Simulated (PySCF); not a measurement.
# NMR shielding calculation of C9H11O3S (charge −1)

The run: NMR shielding calculation of C9H11O3S, charge −1. Method and program: GIAO KT2/pcSseg-1 NMR shielding, non-relativistic, gas phase (PySCF 2.14.0).

The geometry comes from this level: PBE0-D3(BJ)/def2-SVP. Figures and captions count atoms from 1; the log counts them from 0 in places.

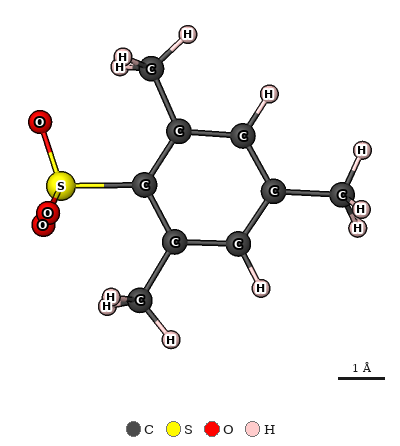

**Figure 1.** The structure as given in the input (ball-and-stick view, seen on its broad side). Bond lengths as drawn: C–C 1.39 to 1.50 Å, C–H 1.10 Å, C–S 1.83 Å and O–S 1.48 Å.

Input
```
{"job": {"kind": "nmr", "xc": "KT2", "basis": "pcSseg-1", "pop": false}, "charge": -1, "multiplicity": 1}
C      4.086999    -0.893555    -0.909760
C      2.658971    -0.569183    -0.573031
C      1.733894    -1.567561    -0.284990
C      0.391451    -1.290891     0.019461
C     -0.505261    -2.461712     0.314998
C     -0.034682     0.049458     0.034260
S     -1.749502     0.557749     0.424930
O     -1.587985     1.395175     1.633146
O     -2.522934    -0.676640     0.663056
O     -2.176952     1.298479    -0.781939
C      0.888918     1.082964    -0.249008
C      0.484266     2.527791    -0.232268
C      2.211571     0.753642    -0.547185
H      4.326877    -0.627203    -1.953411
H      4.295702    -1.966664    -0.784654
H      4.790491    -0.336587    -0.268908
H      2.058710    -2.613857    -0.293825
H      0.062690    -3.401684     0.230297
H     -0.946346    -2.382120     1.317728
H     -1.368865    -2.482688    -0.362596
H     -0.340281     2.691240    -0.941461
H      1.337853     3.179922    -0.470564
H      0.064399     2.783282     0.751992
H      2.915517     1.564845    -0.764060
```

The first line tells a small driver script what to run in PySCF; the rest is the geometry in Å.

Machine: 8 threads of Arm Neoverse V1, 24 GiB of memory available, shared host.

The program's output
```
coarse grid: 21480 points
cycle   1  E = -985.3929747585  dE =  2.399e+00  |g| = 1.546e+00  |ddm| = 5.277e+00
cycle   2  E = -980.9896872237  dE =  4.403e+00  |g| = 3.944e+00  |ddm| = 1.920e+01
cycle   3  E = -985.5877887808  dE = -4.598e+00  |g| = 9.166e-01  |ddm| = 1.898e+01
cycle   4  E = -985.8444711627  dE = -2.567e-01  |g| = 3.188e-01  |ddm| = 1.783e+00
cycle   5  E = -985.8430024206  dE =  1.469e-03  |g| = 3.218e-01  |ddm| = 8.810e-01
cycle   6  E = -985.8687956997  dE = -2.579e-02  |g| = 6.820e-02  |ddm| = 5.132e-01
cycle   7  E = -985.8699695488  dE = -1.174e-03  |g| = 2.489e-02  |ddm| = 1.414e-01
cycle   8  E = -985.8701004609  dE = -1.309e-04  |g| = 8.225e-03  |ddm| = 3.625e-02
cycle   9  E = -985.8701136949  dE = -1.323e-05  |g| = 5.013e-03  |ddm| = 1.633e-02
cycle  10  E = -985.8701196589  dE = -5.964e-06  |g| = 6.034e-04  |ddm| = 6.816e-03
final grid: 205336 points
cycle  11  E = -986.0180600053  dE = -4.332e-04  |g| = 2.350e-02  |ddm| = 1.849e-01
cycle  12  E = -986.0179099674  dE =  1.500e-04  |g| = 3.556e-02  |ddm| = 6.480e-02
cycle  13  E = -986.0181604969  dE = -2.505e-04  |g| = 6.430e-03  |ddm| = 4.374e-02
cycle  14  E = -986.0181681767  dE = -7.680e-06  |g| = 2.128e-03  |ddm| = 1.014e-02
cycle  15  E = -986.0181692032  dE = -1.027e-06  |g| = 8.564e-04  |ddm| = 3.998e-03
cycle  16  E = -986.0181693911  dE = -1.878e-07  |g| = 1.909e-04  |ddm| = 1.101e-03
cycle  17  E = -986.0181693998  dE = -8.728e-09  |g| = 6.058e-05  |ddm| = 3.268e-04
cycle  18  E = -986.0181694007  dE = -9.418e-10  |g| = 1.859e-05  |ddm| = 9.812e-05
```

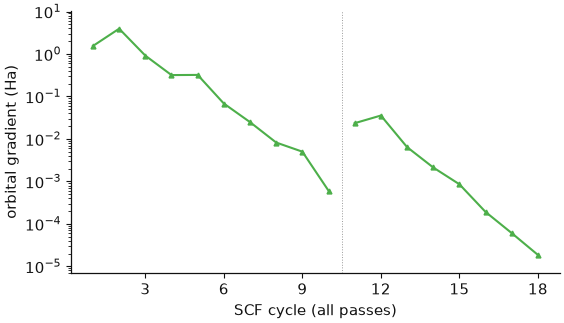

**Figure 2.** Convergence of the self-consistent field: orbital gradient against the SCF cycle. The dotted line marks the change from a coarse to the final integration grid. The first 10 cycles use a coarse grid, the final grid takes over at cycle 11, and the field converges after 18 cycles in all.

```
converged SCF energy = -986.0181694007

GIAO shielding tensors (ppm)
atom      isotropic    diamagn.    paramagn.     s11        s22        s33       span
  0 C      160.237     246.714     -86.477    137.267    155.187    188.256     50.988
  1 C       61.563     265.492    -203.929    -31.882     49.473    167.099    198.982
  2 C       60.853     254.813    -193.960    -24.408     84.530    122.437    146.845
  3 C       55.504     259.948    -204.444    -20.164     21.800    164.875    185.038
  4 C      156.311     248.746     -92.435    137.290    157.047    174.596     37.306
  5 C       37.876     273.084    -235.208    -23.730      4.982    132.377    156.106
  6 S      204.207    1054.106    -849.899     59.200    275.610    277.811    218.610
  7 O       59.889     405.192    -345.303     16.613     49.508    113.547     96.934
  8 O       63.860     406.633    -342.773     22.009     47.589    121.982     99.972
  9 O       60.833     405.325    -344.492     18.123     48.726    115.651     97.528
 10 C       48.728     260.542    -211.814    -31.726     10.240    167.671    199.398
 11 C      158.621     251.018     -92.397    138.207    155.424    182.231     44.024
 12 C       61.492     253.496    -192.004    -26.129     77.331    133.275    159.404
 13 H       28.886      27.673       1.214     24.625     27.167     34.867     10.242
 14 H       29.730      29.238       0.492     25.186     29.413     34.592      9.407
 15 H       28.993      27.635       1.358     24.405     27.857     34.718     10.312
 16 H       25.058      36.685     -11.626     21.369     24.258     29.548      8.180
 17 H       30.037      30.972      -0.935     25.096     30.225     34.790      9.694
 18 H       27.756      31.709      -3.954     22.039     28.932     32.296     10.256
 19 H       27.633      31.877      -4.244     21.758     29.009     32.131     10.373
 20 H       27.102      31.270      -4.169     20.725     28.706     31.874     11.149
 21 H       30.092      30.653      -0.561     24.944     30.136     35.195     10.251
 22 H       27.165      31.138      -3.973     20.882     28.744     31.871     10.989
 23 H       24.833      36.297     -11.464     20.892     23.880     29.727      8.835
```

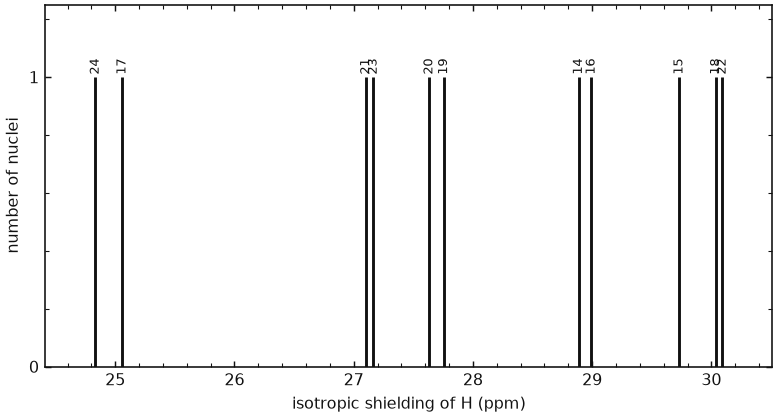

**Figure 3.** Isotropic shieldings of the hydrogen nuclei in this fixed geometry, labelled by atom number; shielding grows to the right, so chemical shift grows to the left. The least shielded is H24 (24.8 ppm), the most shielded H22 (30.1 ppm).

Summary

```json
{"quantity": "outcome", "value": "converged"}
{"quantity": "total energy", "value": "−986.018169 hartree"}
{"quantity": "HOMO", "value": "−1.02 eV"}
{"quantity": "LUMO", "value": "2.24 eV"}
{"quantity": "isotropic shielding, C", "value": "37.9 to 160.2 ppm"}
{"quantity": "isotropic shielding, S", "value": "204.2 ppm"}
{"quantity": "isotropic shielding, O", "value": "59.9 to 63.9 ppm"}
{"quantity": "isotropic shielding, H", "value": "24.8 to 30.1 ppm"}
{"quantity": "wall time", "value": "41 s (CPU time 2 min)"}
{"quantity": "peak memory", "value": "3.8 GiB"}
```
